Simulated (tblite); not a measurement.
Geometry relaxation of C4H12N2Si

C4H12N2Si, computed with GFN2-xTB geometry optimisation, gas phase (tblite 0.8.0).

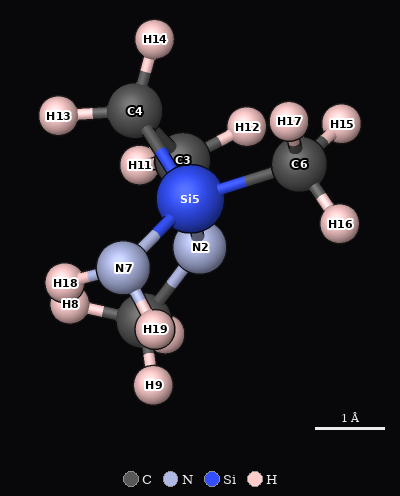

**Figure 1.** The input geometry (ball-and-stick view, seen at a tilt; atoms are numbered from 1 in the order of the input). Bond lengths as drawn: C–C 1.55 Å, C–H 1.09 to 1.11 Å, C–N 1.46 to 1.48 Å, C–Si 1.81 to 1.85 Å, H–N 1.01 to 1.02 Å and N–Si 1.66 to 1.69 Å.

**Results in brief**

| quantity | value |
| --- | --- |
| outcome | converged |
| total energy | −605.7948 eV |
| hardware | 1 CPU thread, shared host |
| wall time | 3.6 s |
| peak memory | 0.18 GiB |

**Input file**
```
{"job": {"xc": "GFN2-xTB", "basis": "xTB", "kind": "relax"}, "charge": 0, "multiplicity": 1}
C     -1.513800    -1.423000     0.329100
N     -0.654800    -0.493300    -0.392900
C     -1.297800     0.833800    -0.461500
C     -0.265500     1.546600     0.457200
Si     0.850000     0.115500     0.082300
C      2.009200     0.384500    -1.287900
N      1.366500    -0.833400     1.345600
H     -1.777700    -1.064300     1.340000
H     -1.041100    -2.405700     0.428700
H     -2.456400    -1.577800    -0.224700
H     -2.342600     0.898900    -0.095200
H     -1.333700     1.240600    -1.486700
H     -0.580400     1.599600     1.524000
H      0.046700     2.532900     0.129800
H      1.557500     0.949200    -2.111000
H      2.380800    -0.557400    -1.687800
H      2.892200     0.959700    -0.959800
H      0.627100    -0.917000     2.043400
H      1.524000    -1.780000     1.019900
```

The first line tells a small driver script what to run in tblite; the rest is the geometry in Å.

Launched with:
```bash
OMP_NUM_THREADS=1 python <driver script> task.json out
```

**What the program printed**
```
step      E/eV     max force
  0    -604.68046    3.977
  1    -604.99584    1.211
  2    -605.08103    0.540
  3    -605.13193    0.441
  4    -605.16668    0.440
  5    -605.20344    0.415
  6    -605.23308    0.382
  7    -605.25727    0.349
  8    -605.27491    0.297
  9    -605.28815    0.228
 10    -605.29942    0.214
 11    -605.30948    0.249
 12    -605.31869    0.295
 13    -605.32784    0.250
 14    -605.33735    0.207
 15    -605.34814    0.232
 16    -605.36010    0.284
 17    -605.37192    0.330
 18    -605.38237    0.276
 19    -605.39102    0.183
 20    -605.39903    0.226
 21    -605.40878    0.254
 22    -605.42076    0.257
 23    -605.43345    0.255
 24    -605.44551    0.257
 25    -605.45656    0.262
 26    -605.46367    0.574
 27    -605.47801    0.376
 28    -605.49560    0.367
 29    -605.52015    0.366
 30    -605.53974    0.441
 31    -605.56250    0.476
 32    -605.58083    0.393
 33    -605.59238    0.392
 34    -605.60195    0.273
 35    -605.61834    0.340
 36    -605.62901    0.314
 37    -605.64200    0.256
 38    -605.65039    0.200
 39    -605.65935    0.173
 40    -605.66657    0.267
 41    -605.67113    0.189
 42    -605.67673    0.128
 43    -605.68141    0.127
 44    -605.68688    0.170
 45    -605.69557    0.166
 46    -605.70567    0.234
 47    -605.71404    0.279
 48    -605.72297    0.240
 49    -605.73264    0.221
 50    -605.74199    0.206
 51    -605.74843    0.182
 52    -605.75281    0.251
 53    -605.75797    0.154
 54    -605.76482    0.153
 55    -605.76884    0.158
 56    -605.77170    0.158
 57    -605.77373    0.137
 58    -605.77589    0.106
 59    -605.77833    0.111
 60    -605.78015    0.107
 61    -605.78129    0.100
 62    -605.78224    0.093
 63    -605.78359    0.088
 64    -605.78509    0.096
 65    -605.78631    0.071
 66    -605.78706    0.069
 67    -605.78764    0.060
 68    -605.78816    0.059
 69    -605.78867    0.058
 70    -605.78902    0.054
 71    -605.78935    0.043
 72    -605.78981    0.054
 73    -605.79045    0.062
 74    -605.79115    0.061
 75    -605.79171    0.049
 76    -605.79212    0.056
 77    -605.79246    0.049
 78    -605.79274    0.034
 79    -605.79294    0.033
 80    -605.79308    0.023
 81    -605.79319    0.024
 82    -605.79330    0.021
 83    -605.79339    0.021
 84    -605.79347    0.022
 85    -605.79355    0.022
 86    -605.79365    0.024
 87    -605.79376    0.027
 88    -605.79386    0.024
 89    -605.79394    0.025
 90    -605.79400    0.025
 91    -605.79407    0.022
 92    -605.79414    0.017
 93    -605.79420    0.018
 94    -605.79423    0.012
 95    -605.79425    0.010
 96    -605.79427    0.008
 97    -605.79428    0.008
 98    -605.79428    0.008
 99    -605.79429    0.006
100    -605.79429    0.005
101    -605.79430    0.004
102    -605.79430    0.005
103    -605.79431    0.005
104    -605.79431    0.006
105    -605.79432    0.007
106    -605.79434    0.010
107    -605.79435    0.012
108    -605.79438    0.013
109    -605.79440    0.012
110    -605.79443    0.012
111    -605.79445    0.011
112    -605.79447    0.010
113    -605.79448    0.008
114    -605.79449    0.005
115    -605.79449    0.006
116    -605.79450    0.007
117    -605.79451    0.008
118    -605.79452    0.007
119    -605.79453    0.008
120    -605.79454    0.009
121    -605.79455    0.008
122    -605.79456    0.009
123    -605.79457    0.010
124    -605.79459    0.013
125    -605.79461    0.016
126    -605.79463    0.013
127    -605.79465    0.011
128    -605.79467    0.014
129    -605.79469    0.012
130    -605.79471    0.009
131    -605.79472    0.006
132    -605.79473    0.006
133    -605.79473    0.007
134    -605.79474    0.007
135    -605.79475    0.005
136    -605.79475    0.005
137    -605.79476    0.005
138    -605.79476    0.005
139    -605.79476    0.004
140    -605.79477    0.003
```

**Trajectory as extended XYZ (Å, eV, eV/Å), 12 frames, from step=0 to step=140**
```
19
Properties=species:S:1:pos:R:3:forces:R:3 step=0 energy=-604.68046
C    -1.5138   -1.4230    0.3291    0.0980  -0.3280  -0.4250
N    -0.6548   -0.4933   -0.3929   -3.6980  -1.0220  -1.0470
C    -1.2978    0.8338   -0.4615   -0.0270   0.7870   0.5910
C    -0.2655    1.5466    0.4572   -0.6700   1.3780   0.3280
Si    0.8500    0.1155    0.0823    0.0890   0.9380  -0.0160
C     2.0092    0.3845   -1.2879    1.7230   0.5200  -1.5020
N     1.3665   -0.8334    1.3456    0.8120  -1.8450   2.2710
H    -1.7777   -1.0643    1.3400    0.1000   0.0020  -0.1890
H    -1.0411   -2.4057    0.4287    0.0870   0.2050  -0.0350
H    -2.4564   -1.5778   -0.2247    0.3370   0.1330   0.1130
H    -2.3426    0.8989   -0.0952    0.5690  -0.3850   0.0270
H    -1.3337    1.2406   -1.4867    0.3550  -0.2190   0.2960
H    -0.5804    1.5996    1.5240   -0.0080   0.0290  -0.8830
H     0.0467    2.5329    0.1298   -0.2190   0.1850   0.0970
H     1.5575    0.9492   -2.1110    0.1020  -0.2340   0.2400
H     2.3808   -0.5574   -1.6878   -0.0150   0.1210  -0.0530
H     2.8922    0.9597   -0.9598   -0.4140  -0.2980  -0.1330
H     0.6271   -0.9170    2.0434    0.4180   0.0230   0.0770
H     1.5240   -1.7800    1.0199    0.3630   0.0110   0.2430
19
Properties=species:S:1:pos:R:3:forces:R:3 step=12 energy=-605.31869
C    -1.5646   -1.4320    0.2723    0.0410   0.0460  -0.1090
N    -0.8086   -0.4576   -0.4824    0.0460  -0.0190  -0.0340
C    -1.3458    0.9116   -0.4383   -0.1050  -0.0210   0.0240
C    -0.3001    1.5996    0.4412    0.1690  -0.0050   0.0040
Si    0.7953    0.0668    0.0824   -0.0410  -0.2080  -0.0350
C     2.0541    0.3443   -1.3206   -0.0750  -0.0190   0.1100
N     1.3840   -0.9087    1.3961    0.1110   0.0950   0.0320
H    -1.7839   -1.0834    1.2937    0.0000  -0.0870  -0.0200
H    -0.9890   -2.3550    0.3312   -0.0310   0.0260   0.0120
H    -2.5168   -1.6507   -0.2149    0.0010   0.0470  -0.1020
H    -2.3541    0.9394   -0.0452   -0.2680   0.0000   0.1230
H    -1.3590    1.3220   -1.4493    0.0070   0.0050  -0.0370
H    -0.6351    1.6782    1.4722   -0.0010  -0.0310   0.0060
H    -0.0162    2.5888    0.1065    0.1360   0.0780  -0.0460
H     1.5877    0.9140   -2.1198    0.0130  -0.0620   0.0350
H     2.4445   -0.5729   -1.7501   -0.0950  -0.0030   0.1020
H     2.8986    0.9221   -0.9580   -0.0370  -0.0490   0.0400
H     0.7778   -0.9837    2.2010    0.0330   0.0600  -0.0400
H     1.7215   -1.8335    1.1743    0.0960   0.1450  -0.0650
19
Properties=species:S:1:pos:R:3:forces:R:3 step=25 energy=-605.45656
C    -1.6675   -1.4739    0.1153    0.0400   0.0280  -0.0060
N    -0.8838   -0.4204   -0.4838   -0.0470   0.1220   0.1320
C    -1.4102    0.9548   -0.3698   -0.0090   0.0580   0.1230
C    -0.2739    1.6278    0.4352   -0.1220  -0.0610  -0.0980
Si    0.7154    0.0352    0.0959   -0.0090   0.0790   0.1370
C     2.0082    0.2266   -1.2576   -0.0110  -0.0100   0.0300
N     1.5000   -0.7518    1.4132   -0.0690   0.1080   0.0070
H    -1.9307   -1.2322    1.1574   -0.0220  -0.1190  -0.0470
H    -1.0613   -2.3766    0.1028   -0.0460  -0.0810   0.0710
H    -2.5995   -1.6811   -0.4211    0.1210   0.1910  -0.1320
H    -2.3743    0.9598    0.1456    0.0220   0.0940  -0.0990
H    -1.5184    1.3821   -1.3754   -0.0720  -0.0530   0.2260
H    -0.5695    1.7848    1.4740    0.0760   0.0020  -0.1800
H     0.1055    2.5687    0.0354   -0.1920  -0.1410   0.0230
H     1.6088    0.7941   -2.0890    0.0860  -0.0720  -0.0700
H     2.3649   -0.7321   -1.6113    0.0470   0.0400  -0.1000
H     2.8405    0.7741   -0.8332    0.1170  -0.0180  -0.1260
H     1.0033   -0.9342    2.2680   -0.0190  -0.0640   0.0350
H     2.1326   -1.4967    1.1910    0.1100  -0.1050   0.0740
19
Properties=species:S:1:pos:R:3:forces:R:3 step=38 energy=-605.65039
C    -1.7756   -1.5168   -0.0866   -0.0180  -0.0460  -0.0160
N    -0.8998   -0.3815   -0.1353    0.0290  -0.1320   0.0170
C    -1.4908    0.9494   -0.1193    0.0320  -0.1390  -0.0200
C    -0.2729    1.7015    0.4117    0.0160   0.0100  -0.0460
Si    0.7403    0.0980    0.1466    0.0310  -0.0250   0.1480
C     2.0438    0.0678   -1.2440   -0.0970   0.0360   0.0140
N     1.6137   -0.5544    1.4787    0.1130  -0.1440   0.0800
H    -2.3023   -1.5626    0.8818    0.0250   0.0300  -0.1040
H    -1.2388   -2.4567   -0.2141    0.1180   0.1470  -0.0420
H    -2.5306   -1.4324   -0.8752   -0.0030  -0.0750  -0.0190
H    -2.3867    0.9756    0.5088    0.0530   0.1140   0.0690
H    -1.7613    1.2682   -1.1329   -0.1060   0.0010   0.0310
H    -0.4041    1.9622    1.4573    0.0690   0.0850  -0.0410
H    -0.0231    2.5911   -0.1531    0.0150   0.0790   0.0320
H     1.6963    0.5809   -2.1334    0.0050  -0.0600  -0.0440
H     2.2900   -0.9562   -1.5094   -0.0120   0.0600  -0.0460
H     2.9607    0.5563   -0.9228   -0.1020  -0.0530   0.0140
H     1.2009   -0.9426    2.3090   -0.1160   0.0980  -0.0350
H     2.5306   -0.9383    1.3246   -0.0540   0.0150   0.0080
19
Properties=species:S:1:pos:R:3:forces:R:3 step=50 energy=-605.74199
C    -1.7095   -1.5124   -0.2137   -0.0070  -0.0940  -0.0170
N    -0.9054   -0.3706    0.0884   -0.0520   0.0020   0.0830
C    -1.5041    0.9501    0.0618   -0.0370  -0.0200   0.0030
C    -0.2354    1.7487    0.3632   -0.0470  -0.0340   0.0460
Si    0.7447    0.1079    0.1791    0.1080   0.0060  -0.0490
C     1.9725   -0.0122   -1.2724    0.0010   0.0180   0.0030
N     1.5670   -0.5947    1.5123    0.0270  -0.0940   0.0630
H    -2.3994   -1.7376    0.6095   -0.0600   0.0650  -0.0270
H    -1.0815   -2.3848   -0.3673    0.0980  -0.0250  -0.0320
H    -2.2980   -1.3341   -1.1224   -0.0300  -0.0690   0.0090
H    -2.2916    1.0764    0.8165    0.0190  -0.1120  -0.0650
H    -1.9330    1.1436   -0.9283   -0.0460   0.1990   0.0230
H    -0.2600    2.1254    1.3818    0.0730   0.1060  -0.0570
H    -0.0615    2.5784   -0.3153    0.0370  -0.0660   0.0320
H     1.6153    0.4767   -2.1750   -0.0180  -0.0140   0.0950
H     2.1957   -1.0462   -1.5280   -0.0140   0.1160   0.0960
H     2.8990    0.4739   -0.9770   -0.0010  -0.0900  -0.1120
H     1.1344   -0.8482    2.3825   -0.0760   0.0800  -0.0350
H     2.5411   -0.8310    1.4968    0.0230   0.0250  -0.0550
19
Properties=species:S:1:pos:R:3:forces:R:3 step=63 energy=-605.78359
C    -1.6667   -1.5220   -0.2698   -0.0160   0.0200   0.0240
N    -0.9090   -0.3548    0.0708    0.0030  -0.0110  -0.0230
C    -1.5083    0.9660    0.1178    0.0140  -0.0100   0.0030
C    -0.2224    1.7578    0.3741    0.0310  -0.0040  -0.0410
Si    0.7453    0.1084    0.2043   -0.0360  -0.0330   0.0290
C     1.9397   -0.0252   -1.2655    0.0000   0.0060   0.0000
N     1.5174   -0.7014    1.5122   -0.0110  -0.0270  -0.0450
H    -2.4003   -1.7666    0.5112    0.0560   0.0460  -0.0200
H    -0.9757   -2.3548   -0.3745   -0.0520  -0.0430  -0.0070
H    -2.2178   -1.3927   -1.2122    0.0790   0.0270   0.0280
H    -2.2522    1.0531    0.9161   -0.0260  -0.0330   0.0410
H    -1.9915    1.2261   -0.8311   -0.0250   0.0280  -0.0050
H    -0.1998    2.2413    1.3457   -0.0350  -0.0340   0.0010
H    -0.0377    2.5138   -0.3820    0.0110   0.0290   0.0080
H     1.5362    0.4501   -2.1523   -0.0030   0.0110  -0.0240
H     2.1347   -1.0637   -1.5067    0.0130  -0.0240   0.0130
H     2.8895    0.4464   -1.0385    0.0150  -0.0080  -0.0130
H     1.0965   -0.7403    2.4236    0.0030   0.0110   0.0310
H     2.5124   -0.8324    1.5494   -0.0210   0.0470   0.0010
19
Properties=species:S:1:pos:R:3:forces:R:3 step=76 energy=-605.79212
C    -1.6745   -1.5121   -0.2997    0.0060  -0.0120  -0.0060
N    -0.9013   -0.3603    0.0492    0.0150   0.0040   0.0020
C    -1.5097    0.9532    0.1440   -0.0070  -0.0090   0.0090
C    -0.2239    1.7527    0.3794   -0.0050  -0.0160   0.0070
Si    0.7481    0.1063    0.1973    0.0160   0.0070  -0.0220
C     1.9446   -0.0509   -1.2693    0.0010  -0.0090  -0.0210
N     1.5298   -0.6978    1.5071   -0.0180   0.0090   0.0180
H    -2.4356   -1.7243    0.4598   -0.0180   0.0340   0.0410
H    -1.0168   -2.3742   -0.3764    0.0150   0.0060  -0.0200
H    -2.1894   -1.3670   -1.2576    0.0070  -0.0230  -0.0320
H    -2.2226    1.0034    0.9753   -0.0120   0.0220   0.0010
H    -2.0374    1.2297   -0.7770    0.0170   0.0100   0.0080
H    -0.2000    2.2292    1.3546    0.0140  -0.0090  -0.0030
H    -0.0489    2.5157   -0.3730   -0.0270  -0.0110   0.0130
H     1.5483    0.4072   -2.1685   -0.0160   0.0100  -0.0060
H     2.1278   -1.0975   -1.4854    0.0180  -0.0110   0.0020
H     2.9013    0.4137   -1.0556   -0.0080  -0.0060   0.0120
H     1.1179   -0.7001    2.4251   -0.0240   0.0020   0.0030
H     2.5325   -0.7179    1.5632    0.0270   0.0010  -0.0080
19
Properties=species:S:1:pos:R:3:forces:R:3 step=89 energy=-605.79394
C    -1.6731   -1.5121   -0.3075   -0.0140  -0.0020   0.0020
N    -0.8981   -0.3605    0.0370    0.0020   0.0070   0.0010
C    -1.5091    0.9501    0.1549    0.0090  -0.0040   0.0010
C    -0.2224    1.7484    0.3872    0.0110  -0.0030  -0.0070
Si    0.7513    0.1053    0.1845   -0.0060   0.0040   0.0060
C     1.9466   -0.0605   -1.2808   -0.0040   0.0020   0.0020
N     1.5271   -0.6850    1.5074   -0.0130   0.0090  -0.0070
H    -2.4451   -1.7000    0.4483   -0.0050  -0.0060   0.0020
H    -1.0204   -2.3799   -0.3641    0.0040   0.0130   0.0060
H    -2.1740   -1.3819   -1.2759    0.0030  -0.0060  -0.0070
H    -2.2179    0.9923    0.9903    0.0030  -0.0010   0.0070
H    -2.0415    1.2393   -0.7593    0.0040   0.0030   0.0020
H    -0.1806    2.2135    1.3672   -0.0220  -0.0110   0.0020
H    -0.0646    2.5213   -0.3580    0.0100  -0.0010   0.0010
H     1.5464    0.3926   -2.1810    0.0080   0.0020  -0.0040
H     2.1373   -1.1071   -1.4910    0.0030   0.0000   0.0050
H     2.8992    0.4104   -1.0633    0.0000   0.0000  -0.0160
H     1.0996   -0.6845    2.4184   -0.0050  -0.0010   0.0040
H     2.5294   -0.6926    1.5780    0.0110  -0.0040   0.0000
19
Properties=species:S:1:pos:R:3:forces:R:3 step=101 energy=-605.79430
C    -1.6731   -1.5132   -0.3052    0.0000  -0.0010  -0.0010
N    -0.8972   -0.3580    0.0260   -0.0010  -0.0010   0.0010
C    -1.5078    0.9516    0.1513    0.0000   0.0020   0.0000
C    -0.2211    1.7476    0.3904    0.0000   0.0020   0.0010
Si    0.7521    0.1064    0.1805    0.0000  -0.0020  -0.0020
C     1.9481   -0.0584   -1.2849   -0.0010  -0.0010  -0.0010
N     1.5222   -0.6832    1.5065    0.0040  -0.0020   0.0000
H    -2.4459   -1.6924    0.4520   -0.0020   0.0010  -0.0010
H    -1.0186   -2.3803   -0.3488    0.0020   0.0000   0.0030
H    -2.1718   -1.3972   -1.2765    0.0010   0.0010  -0.0020
H    -2.2155    0.9891    0.9882    0.0000  -0.0010  -0.0020
H    -2.0404    1.2475   -0.7604    0.0010  -0.0010   0.0000
H    -0.1857    2.2028    1.3751    0.0000   0.0020   0.0010
H    -0.0588    2.5265   -0.3473   -0.0020   0.0040   0.0000
H     1.5463    0.3902   -2.1868   -0.0010  -0.0010   0.0000
H     2.1420   -1.1052   -1.4915    0.0020   0.0000   0.0040
H     2.9001    0.4160   -1.0725   -0.0030   0.0010  -0.0010
H     1.0909   -0.6812    2.4158   -0.0010  -0.0010   0.0020
H     2.5243   -0.6991    1.5807    0.0020  -0.0010  -0.0030
19
Properties=species:S:1:pos:R:3:forces:R:3 step=114 energy=-605.79449
C    -1.6703   -1.5112   -0.3052    0.0010   0.0020  -0.0020
N    -0.8983   -0.3558    0.0346    0.0000  -0.0040  -0.0010
C    -1.5096    0.9542    0.1522    0.0010  -0.0040  -0.0010
C    -0.2238    1.7508    0.3951    0.0000  -0.0030  -0.0010
Si    0.7512    0.1102    0.1815   -0.0030  -0.0040   0.0020
C     1.9455   -0.0606   -1.2848   -0.0020   0.0010   0.0000
N     1.5249   -0.6857    1.5016   -0.0030   0.0010   0.0040
H    -2.4560   -1.6857    0.4396    0.0010   0.0010  -0.0040
H    -1.0156   -2.3788   -0.3335   -0.0020  -0.0010   0.0020
H    -2.1519   -1.3992   -1.2858   -0.0020  -0.0010   0.0010
H    -2.2224    0.9933    0.9846    0.0020   0.0030  -0.0010
H    -2.0368    1.2478   -0.7635    0.0020  -0.0010   0.0010
H    -0.1903    2.2017    1.3820    0.0030   0.0000  -0.0010
H    -0.0629    2.5336   -0.3390    0.0030  -0.0010   0.0010
H     1.5375    0.3690   -2.1930   -0.0030   0.0040   0.0000
H     2.1511   -1.1082   -1.4754    0.0010  -0.0010   0.0030
H     2.8924    0.4277   -1.0813   -0.0010   0.0040  -0.0020
H     1.0982   -0.6864    2.4131    0.0030   0.0000   0.0000
H     2.5274   -0.7075    1.5697    0.0000   0.0020   0.0000
19
Properties=species:S:1:pos:R:3:forces:R:3 step=127 energy=-605.79465
C    -1.6715   -1.5108   -0.3070    0.0020  -0.0030  -0.0030
N    -0.9003   -0.3579    0.0419    0.0000   0.0060   0.0050
C    -1.5083    0.9546    0.1517    0.0000   0.0080   0.0030
C    -0.2219    1.7492    0.3981    0.0070  -0.0050   0.0000
Si    0.7497    0.1070    0.1857    0.0090   0.0030  -0.0010
C     1.9402   -0.0595   -1.2845    0.0000  -0.0010   0.0000
N     1.5273   -0.6872    1.5040    0.0090  -0.0050  -0.0040
H    -2.4710   -1.6790    0.4244    0.0040   0.0030  -0.0040
H    -1.0197   -2.3808   -0.3205   -0.0020  -0.0070   0.0040
H    -2.1349   -1.4019   -1.2966   -0.0070   0.0030  -0.0010
H    -2.2245    0.9990    0.9806   -0.0060   0.0000  -0.0010
H    -2.0296    1.2466   -0.7678    0.0000  -0.0010   0.0010
H    -0.1881    2.1987    1.3859   -0.0060  -0.0020  -0.0070
H    -0.0566    2.5326   -0.3345   -0.0030  -0.0060   0.0030
H     1.5182    0.3530   -2.1945    0.0040  -0.0030   0.0030
H     2.1634   -1.1056   -1.4641   -0.0010   0.0050  -0.0010
H     2.8796    0.4481   -1.0926   -0.0060   0.0010  -0.0020
H     1.1081   -0.6864    2.4189   -0.0040   0.0040   0.0000
H     2.5302   -0.7106    1.5634    0.0010  -0.0020   0.0060
19
Properties=species:S:1:pos:R:3:forces:R:3 step=140 energy=-605.79477
C    -1.6730   -1.5103   -0.3061    0.0010   0.0010   0.0010
N    -0.9001   -0.3602    0.0494    0.0010   0.0010  -0.0010
C    -1.5061    0.9541    0.1499   -0.0010   0.0000   0.0010
C    -0.2197    1.7468    0.4013   -0.0010   0.0010  -0.0010
Si    0.7511    0.1044    0.1885    0.0000  -0.0020   0.0000
C     1.9373   -0.0563   -1.2858    0.0000   0.0000   0.0000
N     1.5303   -0.6919    1.5046    0.0000  -0.0020   0.0020
H    -2.4818   -1.6703    0.4165   -0.0010  -0.0010   0.0000
H    -1.0270   -2.3848   -0.3082    0.0000   0.0000   0.0000
H    -2.1250   -1.4018   -1.3012    0.0010   0.0010   0.0010
H    -2.2292    1.0025    0.9727    0.0000   0.0020   0.0010
H    -2.0201    1.2438   -0.7745    0.0000  -0.0010   0.0000
H    -0.1899    2.1952    1.3895    0.0000  -0.0020   0.0000
H    -0.0522    2.5310   -0.3296    0.0000   0.0010  -0.0020
H     1.5044    0.3418   -2.1970    0.0010   0.0000   0.0010
H     2.1766   -1.0999   -1.4585    0.0000   0.0010   0.0000
H     2.8689    0.4683   -1.1029    0.0000   0.0000  -0.0020
H     1.1123   -0.6853    2.4201   -0.0010  -0.0010  -0.0010
H     2.5332   -0.7176    1.5637    0.0000   0.0010  -0.0010
```

Hardware: one thread of Intel Xeon at 2.5 GHz. The machine was shared with other jobs.
